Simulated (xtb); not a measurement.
## Run report: CH3ClOZn, polarizability calculation

The run: polarizability calculation of CH3ClOZn. Method and program: PTB (xtb 6.7.1 later snapshot).

The geometry comes from this level: PBE0-D4/def2-TZVP.

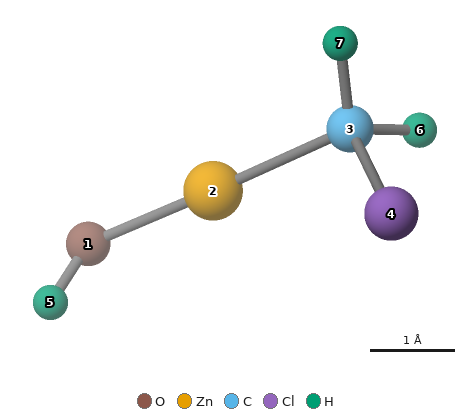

*The structure (ball-and-stick view, seen at a tilt; atoms are numbered from 1 in the order of the input). Sticks mark near contacts.*

Bond lengths as drawn: C–Cl 1.80 Å, C–H 1.09 Å, C–Zn 1.93 Å, H–O 0.96 Å and O–Zn 1.77 Å.

Input file (input.xyz)
```
7

O     -0.953200     2.141200    -0.925300
Zn    -0.184900     0.699100    -0.237400
C      0.724700    -0.827500     0.521200
Cl    -0.294500    -2.279700     0.231000
H     -1.849800     2.039600    -1.247800
H      1.691800    -1.022500     0.060100
H      0.865900    -0.750200     1.598300
```

Run as:
```bash
xtb input.xyz --ptb --alpha --uhf 0 | tee run.log
```

Log
```
* xtb version 6.7.1
   ID    Z sym.   atoms
    1    8 O      1
    2   30 Zn     2
    3    6 C      3
    4   17 Cl     4
    5    1 H      5-7

           -------------------------------------------------
          |                Calculation Setup                |
           -------------------------------------------------

          program call               : xtb input.xyz --ptb --alpha --uhf 0
          coordinate file            : input.xyz
          omp threads                :                     1

           -------------------------------------------------
          |                      P T B                      |
           -------------------------------------------------

                              @@@ @

          ...................................................
          :                      SETUP                      :
          :.................................................:
          :  # atomic orbitals                  73          :
          :  # shells                           31          :
          :  # electrons                        40          :
          :  # open shells                       0          :
          :  max. iterations                     2          :
          :  Hamiltonian                       PTB          :
          :  PC potential                    false          :
          :  electronic temp.          300.0000000     K    :
          :  -> integral cutoff          0.2500000E+02      :
          :  verbosity level                     2          :
          ...................................................

          --- Calculation progress: ---
              1st iteration...
              2nd iteration...
          --- Two-step SCF done. ---

           -------------------------------------------------
          |                Property Printout                |
           -------------------------------------------------

    * Orbital Energies and Occupations

         #    Occupation            Energy/Eh            Energy/eV
      -------------------------------------------------------------
         1        2.0000           -5.1600636            -140.4125
       ...           ...                  ...                  ...
         8        2.0000           -0.6329594             -17.2237
         9        2.0000           -0.5858175             -15.9409
        10        2.0000           -0.5817995             -15.8316
        11        2.0000           -0.5781508             -15.7323
        12        2.0000           -0.5781395             -15.7320
        13        2.0000           -0.5765186             -15.6879
        14        2.0000           -0.5404606             -14.7067
        15        2.0000           -0.5173566             -14.0780
        16        2.0000           -0.5000109             -13.6060
        17        2.0000           -0.4580191             -12.4633
        18        2.0000           -0.4492962             -12.2260
        19        2.0000           -0.4246056             -11.5541
        20        2.0000           -0.4011212             -10.9151 (HOMO)
        21                          0.0512452               1.3945 (LUMO)
        22                          0.1192306               3.2444
        23                          0.1639808               4.4621
        24                          0.1684256               4.5831
        25                          0.1962507               5.3403
        26                          0.2238059               6.0901
        27                          0.2496856               6.7943
        28                          0.2615840               7.1181
        29                          0.2798951               7.6163
        30                          0.3725539              10.1377
        31                          0.4161130              11.3230
       ...                                ...                  ...
        73                        113.4713976            3087.7139
      -------------------------------------------------------------
                  HL-Gap            0.4523664 Eh           12.3095 eV
             Fermi-level            0.0000000 Eh            0.0000 eV

    * Atomic partial charges (q)     Shell populations (p)
    ----------------------------------------------------------------------------------------------------------
      #  sym   q                     1          2          3          4          5          6          7
    ----------------------------------------------------------------------------------------------------------
      1  O    -0.58250               1.10842    0.44550    3.36802    1.61888    0.04168
      2  Zn    0.94513               1.12263    0.85833    0.64604    5.90898    0.58913    5.72674    4.20301
      3  C    -0.48841               0.58813    0.34238    2.13690    1.18178    0.23923
      4  Cl    0.08479               1.25100    0.50822    3.98305    1.08785    0.08509
      5  H     0.01241               0.56580    0.09741    0.32438
      6  H     0.01434               0.67256    0.14937    0.16373
      7  H     0.01425               0.67257    0.14943    0.16375
    ----------------------------------------------------------------------------------------------------------
      total:   0.00000

Wiberg/Mayer (AO) data.
largest (>0.10) Wiberg bond orders for each atom

 ---------------------------------------------------------------------------
     #   Z sym  total        # sym  WBO       # sym  WBO       # sym  WBO
 ---------------------------------------------------------------------------
     1   8      1.807 --     5      0.953     2      0.773
     2  30      1.816 --     3      0.962     1      0.773
     3   6      3.936 --     7      0.971     6      0.971     2      0.962
                             4      0.958
     4  17      0.997 --     3      0.958
     5   1      0.966 --     1      0.953
     6   1      0.990 --     3      0.971
     7   1      0.990 --     3      0.971
 ---------------------------------------------------------------------------

Topologies differ in total number of bonds
Writing topology from bond orders to xtbtopo.mol

 --------------------------------------
    Molecular dipole moment (a.u.)
    X        Y        Z
 --------------------------------------
    0.1401  -0.6769   0.3031
 --------------------------------------
    Total dipole moment (a.u. / Debye):
    0.7548   1.9185

 --------------------------------------
    Molecular quadrupole tensor: (a.u.)
         X         Y         Z
    X    7.2275
    Y   -2.7973  -10.3920
    Z    2.6831    5.2014    3.1646

 --------------------------------------
    Numerical polarizability tensor: (a.u.)
         X         Y         Z
    X   39.8254    1.5677    2.9263
    Y    1.5677   55.5013   -3.2777
    Z    2.9263   -3.2777   35.4608
 --------------------------------------
    Total isotropic dipole polarizability (a.u. / Å³):
   43.5959   6.4602

------------------------------------------------------------------------
------------------------------------------------------------------------
 total:
 *  cpu-time:     0 d,  0 h,  0 min,  0.020 sec
 * ratio c/w:     1.000 speedup
 SCF:
 *  cpu-time:     0 d,  0 h,  0 min,  0.019 sec
 * ratio c/w:     1.000 speedup
```

Standard error
```
normal termination of xtb
```

Key numbers

| quantity | value |
| --- | --- |
| outcome | converged |
| electrons treated | 40 |
| HOMO | −10.92 eV |
| LUMO | 1.39 eV |
| dipole moment | 1.92 D |
| hardware | 1 thread of Arm Neoverse V2, 24 GiB of memory available, shared host |
| peak memory | 0.073 GiB |
